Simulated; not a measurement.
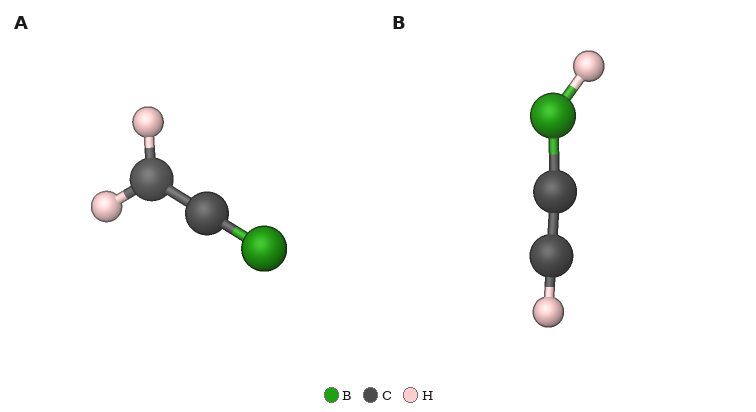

2 stationary structures of one formula. The species is neutral and a spin doublet. Geometries: PBE0-D4/def2-TZVP. Electronic energies: UHF-CCSD(T) (frozen core)/def2-TZVPP, without zero-point energy. No frequency run is at hand to confirm each as a minimum.

### Which is lowest in energy, and by how much?

B is lowest; A lies 27.1 kcal/mol above it (C2v).

Give E(B) − E(A) in kcal/mol at these levels too: UHF-CCSD(T) (frozen core)/def2-TZVPP; r2SCAN-D4/def2-TZVPP; ωB97M-V/def2-TZVPP; PBE-D4/def2-TZVPP; B3LYP-D4/def2-TZVPP; PBE0-D4/def2-TZVPP.

```
                               level  E(B) − E(A) (kcal/mol)
UHF-CCSD(T) (frozen core)/def2-TZVPP                   −27.1
                r2SCAN-D4/def2-TZVPP                   −26.8
                  ωB97M-V/def2-TZVPP                   −28.8
                   PBE-D4/def2-TZVPP                   −26.3
                 B3LYP-D4/def2-TZVPP                   −28.3
                  PBE0-D4/def2-TZVPP                   −26.5
```

The determinant isn't a pure spin state (⟨S²⟩ up to 1.11).

Timing: 12 timed runs behind this (inputs of 5 atoms) took 1.7 to 18 s of wall time each (median 3.6 s), on 2 threads of Intel Xeon Platinum 8488C. Of these: PBE0-D4/def2-TZVPP (2 runs), 1.7 to 2.5 s each; CCSD(T)/def2-TZVPP (2 runs), 14 to 18 s each. Each time covers all that its run computed. The hosts were shared with other jobs. The program was a development build.
